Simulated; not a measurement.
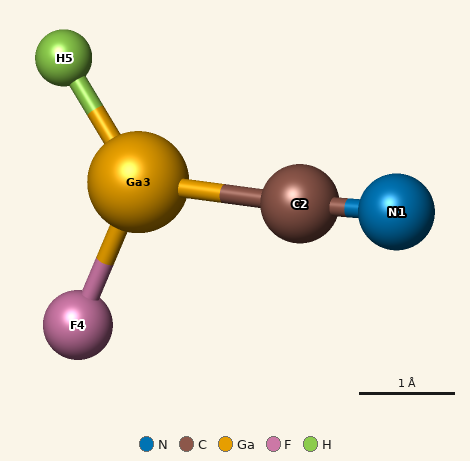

**Figure 1.** The structure as given in the input (ball-and-stick view, seen at a tilt; atoms are numbered from 1 in the order of the input). Sticks mark near contacts. Bond lengths as drawn: C–Ga 1.93 Å, C–N 1.15 Å, F–Ga 1.74 Å and Ga–H 1.54 Å.

**Geometry relaxation of CHFGaN**

- system: CHFGaN, SMILES N#[C][GaH][F]
- method: PBE0/def2-SVP, RKS

The geometry comes from this level: PBE0-D4/def2-TZVP. Figures and captions count atoms from 1; the log counts them from 0 in places.

### The input
```yaml
crystal:
  periodic: [false, false, false]
  atoms:
    - {symbol: "N", position_ang: [1.214000, -1.657200, 1.266000]}
    - {symbol: C, position_ang: [0.641000, -0.864700, 0.656300]}
    - {symbol: Ga, position_ang: [-0.259700, 0.519000, -0.345500]}
    - {symbol: F, position_ang: [-1.724700, -0.053500, -1.092600]}
    - {symbol: H, position_ang: [0.179200, 1.982700, -0.525600]}
basis:
  gaussian:
    orbitals: def2-SVP
hamiltonian:
  xc: pbe0
relax: {}
```

Run on 1 thread of Arm Neoverse V1, 24 GiB of memory available, shared host.

Launch command:
```bash
dft run job.yaml --threads 1 --pin off --max-ram 3480MiB --events-out events.jsonl --progress --plain --runs-dir runs
```

### The program's output
```
The last accepted step is kept in runs//last_step.txt (removed where the run ends without a failure and the disk answers)
Functional definition: PBE0
  name "PBE0"
  parameter a = 0.25
  parameter kappa = 0.804
  parameter beta = 0.06672455060314922
  exchange = (1 - a)*pbe_x(kappa = kappa, mu = beta*pi^2/3) + a*exact_x
  correlation = pbe_c(beta = beta)
858 factors; integrals over basis functions are off by at most 3.1e-4 eV
mean field evaluation 1: about -57609.8916 eV, gradient 5.2e1 eV
mean field evaluation 2: about -57596.5791 eV, gradient 9.9e1 eV
mean field evaluation 4: about -57615.0403 eV, gradient 6.4e0 eV
mean field evaluation 8: about -57615.1464 eV, gradient 5.3e-1 eV
mean field evaluation 16: about -57615.1468 eV, gradient 8.3e-5 eV
mean field -57615.14684178 eV, -2117.3175934862 hartree, gradient 8.3e-5 eV, S^2 0.000000; 0 other end points of the search recorded, 0 dependent functions left out
the calculation of the forces begins
reference -57615.14686816 eV, -2117.3175944556 hartree; 27, 27 occupied and 52, 52 virtual orbitals, 858 factors
relax step   1: F+E_penalty+E_count = -57615.14684178 eV  Δ(F+E_penalty+E_count) = +0.000e0 eV  max|allowed force component| = 7.326e-1 eV/Å  Δτ_max = 0.0000 Å  (26 SCF iters, accepted)
these checks for a lower state are left out or cut short: starts, cluster_reference, orbital_swaps, neighbouring_geometries, increment
858 factors; integrals over basis functions are off by at most 3.1e-4 eV
mean field -57615.15138484 eV, -2117.3177604405 hartree, gradient 2.1e-5 eV, S^2 0.000000; 0 other end points of the search recorded, 0 dependent functions left out
the calculation of the forces begins
reference -57615.15141122 eV, -2117.3177614099 hartree; 27, 27 occupied and 52, 52 virtual orbitals, 858 factors
relax step   2: F+E_penalty+E_count = -57615.15138484 eV  Δ(F+E_penalty+E_count) = -4.543e-3 eV  max|allowed force component| = 7.425e-2 eV/Å  Δτ_max = 0.0096 Å  (33 SCF iters, accepted)
these checks for a lower state are left out or cut short: starts, cluster_reference, orbital_swaps, neighbouring_geometries, increment
858 factors; integrals over basis functions are off by at most 3.1e-4 eV
mean field -57615.15147753 eV, -2117.3177638470 hartree, gradient 5.5e-6 eV, S^2 0.000000; 0 other end points of the search recorded, 0 dependent functions left out
the calculation of the forces begins
reference -57615.15150391 eV, -2117.3177648165 hartree; 27, 27 occupied and 52, 52 virtual orbitals, 858 factors
relax step   3: F+E_penalty+E_count = -57615.15147753 eV  Δ(F+E_penalty+E_count) = -9.270e-5 eV  max|allowed force component| = 1.738e-2 eV/Å  Δτ_max = 0.0012 Å  (25 SCF iters, accepted)
these checks for a lower state are left out or cut short: starts, cluster_reference, orbital_swaps, neighbouring_geometries, increment
858 factors; integrals over basis functions are off by at most 3.1e-4 eV
mean field evaluation 32: about -57615.1515 eV, gradient 1.2e-4 eV
mean field -57615.15150543 eV, -2117.3177648721 hartree, gradient 2.3e-5 eV, S^2 0.000000; 0 other end points of the search recorded, 0 dependent functions left out
the calculation of the forces begins
reference -57615.15153181 eV, -2117.3177658417 hartree; 27, 27 occupied and 52, 52 virtual orbitals, 858 factors
relax step   4: F+E_penalty+E_count = -57615.15150543 eV  Δ(F+E_penalty+E_count) = -2.790e-5 eV  max|allowed force component| = 1.552e-2 eV/Å  Δτ_max = 0.0013 Å  (24 SCF iters, accepted)
these checks for a lower state are left out or cut short: starts, cluster_reference, orbital_swaps, neighbouring_geometries, increment
858 factors; integrals over basis functions are off by at most 3.1e-4 eV
mean field -57615.15152887 eV, -2117.3177657335 hartree, gradient 2.5e-5 eV, S^2 0.000000; 0 other end points of the search recorded, 0 dependent functions left out
the calculation of the forces begins
reference -57615.15155525 eV, -2117.3177667031 hartree; 27, 27 occupied and 52, 52 virtual orbitals, 858 factors
relax step   5: F+E_penalty+E_count = -57615.15152887 eV  Δ(F+E_penalty+E_count) = -2.344e-5 eV  max|allowed force component| = 1.464e-2 eV/Å  Δτ_max = 0.0026 Å  (24 SCF iters, accepted)
these checks for a lower state are left out or cut short: starts, cluster_reference, orbital_swaps, neighbouring_geometries, increment
858 factors; integrals over basis functions are off by at most 3.1e-4 eV
mean field -57615.15153675 eV, -2117.3177660231 hartree, gradient 9.5e-6 eV, S^2 0.000000; 0 other end points of the search recorded, 0 dependent functions left out
the calculation of the forces begins
reference -57615.15156314 eV, -2117.3177669928 hartree; 27, 27 occupied and 52, 52 virtual orbitals, 858 factors
relax step   6: F+E_penalty+E_count = -57615.15153675 eV  Δ(F+E_penalty+E_count) = -7.881e-6 eV  max|allowed force component| = 3.218e-4 eV/Å  Δτ_max = 0.0019 Å  (25 SCF iters, accepted)
858 factors; integrals over basis functions are off by at most 3.1e-4 eV
mean field evaluation 64: about -57615.1515 eV, gradient 8.2e-5 eV
```

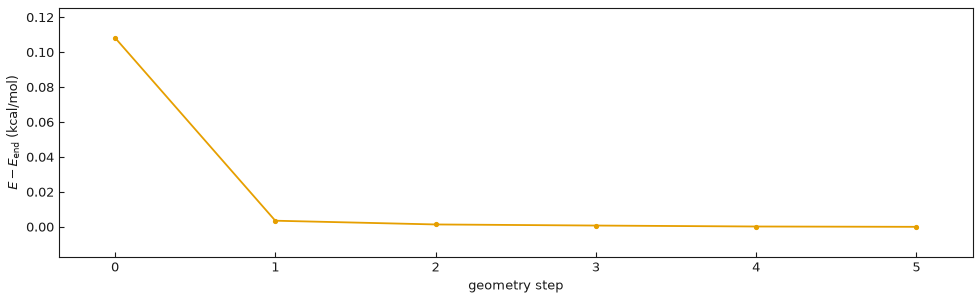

**Figure 2.** Progress of the relaxation, step by step (the first geometry is step 0 here and step 1 in the log). The energy falls by 0.11 kcal/mol in 5 geometry steps. Largest force component: 0.73 eV/Å at the start, 0.00032 eV/Å at the end. The largest move after the best rigid fit is that of N1, 0.011 Å. Largest moves by element: N 0.011 Å, C 0.007 Å, H 0.006 Å, F 0.005 Å, Ga 0.001 Å. Distances before and after: N1–C2 1.152 → 1.161 Å. (Atoms are counted from 1 in the order of the input.)

```
mean field -57615.15153675 eV, -2117.3177660231 hartree, gradient 9.5e-6 eV, S^2 0.000000; 1 other end points of the search recorded, 0 dependent functions left out
the calculation of the forces begins
reference -57615.15156314 eV, -2117.3177669928 hartree; 27, 27 occupied and 52, 52 virtual orbitals, 858 factors
Total energy: -57615.15156314 eV, -2117.3177669928 hartree
Atom 0 at     1.215171    -1.667196     1.269924 Å, force    -0.000124    -0.000213     0.000018 eV/Å
Atom 1 at     0.646649    -0.860925     0.658619 Å, force     0.000099     0.000139    -0.000057 eV/Å
Atom 2 at    -0.260734     0.519249    -0.346276 Å, force     0.000322     0.000016     0.000312 eV/Å
Atom 3 at    -1.728245    -0.051869    -1.095322 Å, force     0.000019     0.000094    -0.000046 eV/Å
Atom 4 at     0.176959     1.987041    -0.528344 Å, force    -0.000316    -0.000036    -0.000227 eV/Å
Dipole moment:     0.041238     0.630318    -0.170947 e Å
```

### Trajectory as extended XYZ (Å, eV, eV/Å), 6 frames, from step=1 to step=6
```
5
Properties=species:S:1:pos:R:3:forces:R:3 step=1 energy=-57615.14684
N     1.2140   -1.6572    1.2660    0.5106  -0.7326   0.5517
C     0.6410   -0.8647    0.6563   -0.4771   0.7183  -0.5261
Ga   -0.2597    0.5190   -0.3455    0.0191  -0.0289   0.0211
F    -1.7247   -0.0535   -1.0926   -0.0686  -0.0132  -0.0392
H     0.1792    1.9827   -0.5256    0.0159   0.0565  -0.0076
5
Properties=species:S:1:pos:R:3:forces:R:3 step=2 energy=-57615.15138
N     1.2194   -1.6631    1.2713   -0.0603   0.0649  -0.0582
C     0.6424   -0.8639    0.6569    0.0743  -0.0691   0.0683
Ga   -0.2617    0.5183   -0.3466    0.0090   0.0009   0.0056
F    -1.7288   -0.0498   -1.0963   -0.0268  -0.0077  -0.0146
H     0.1785    1.9848   -0.5267    0.0039   0.0110  -0.0010
5
Properties=species:S:1:pos:R:3:forces:R:3 step=3 energy=-57615.15148
N     1.2191   -1.6633    1.2712   -0.0109  -0.0003  -0.0067
C     0.6435   -0.8638    0.6576    0.0174   0.0009   0.0106
Ga   -0.2618    0.5180   -0.3465    0.0035   0.0009   0.0019
F    -1.7295   -0.0497   -1.0969   -0.0105  -0.0035  -0.0055
H     0.1786    1.9851   -0.5267    0.0005   0.0020  -0.0003
5
Properties=species:S:1:pos:R:3:forces:R:3 step=4 energy=-57615.15151
N     1.2184   -1.6642    1.2710    0.0012  -0.0127   0.0048
C     0.6446   -0.8631    0.6580    0.0004   0.0155  -0.0048
Ga   -0.2617    0.5181   -0.3466   -0.0025  -0.0017  -0.0008
F    -1.7298   -0.0500   -1.0969    0.0019   0.0002   0.0011
H     0.1784    1.9855   -0.5269   -0.0010  -0.0013  -0.0003
5
Properties=species:S:1:pos:R:3:forces:R:3 step=5 energy=-57615.15153
N     1.2166   -1.6660    1.2704    0.0053  -0.0118   0.0070
C     0.6459   -0.8618    0.6585   -0.0065   0.0146  -0.0085
Ga   -0.2613    0.5188   -0.3463   -0.0036  -0.0030  -0.0020
F    -1.7291   -0.0511   -1.0962    0.0064   0.0022   0.0036
H     0.1777    1.9864   -0.5277   -0.0015  -0.0021  -0.0001
5
Properties=species:S:1:pos:R:3:forces:R:3 step=6 energy=-57615.15154
N     1.2152   -1.6672    1.2699   -0.0001  -0.0002   0.0000
C     0.6466   -0.8609    0.6586    0.0001   0.0001  -0.0001
Ga   -0.2607    0.5192   -0.3463    0.0003   0.0000   0.0003
F    -1.7282   -0.0519   -1.0953    0.0000   0.0001   0.0000
H     0.1770    1.9870   -0.5283   -0.0003   0.0000  -0.0002
```

### Results in brief

| quantity | value |
| --- | --- |
| outcome | converged |
| total energy | −2117.317767 hartree |
| basis functions | 79 |
| largest force | 0.000 eV/Å |
| SCF solution under orbital rotations | stable |
| dipole moment | 3.14 D |
| wall time | 23 s |
| peak memory | 0.15 GiB |
